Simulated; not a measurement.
# Electron transmission: Zr chain with one Ti atom in line

The transmission of a Zr chain with one Ti atom in line, at zero bias (PBE). The grey steps count the channels that the perfect lead has open at each energy, the most that could pass. The atoms stand where they were built, without relaxation. Both spins are treated alike.

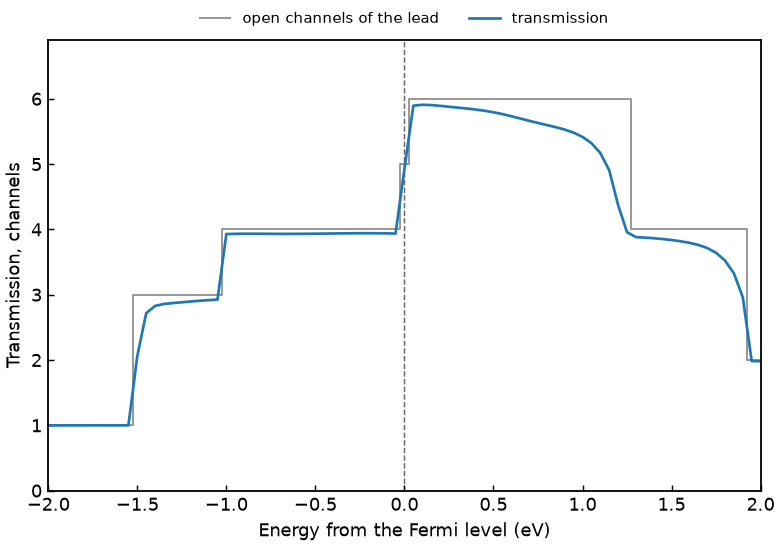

At the Fermi level the lead offers five channels for each spin, of which 4.93 get through. That makes a conductance of 4.93 G₀ (G₀ = 2e²/h). From −1.4 to 0.6 eV over 95 % of what the lead offers passes. The leads are straight, evenly spaced chains, which a free chain of such atoms needn't be.

Values given without a source come from calculations.

Measured cost: 35 min on 2 threads of Arm Neoverse V2, shared host (SCF and transmission, PBE, Zr12Ti, 13 atoms, k-mesh 1×1×3, cutoff 420 eV).
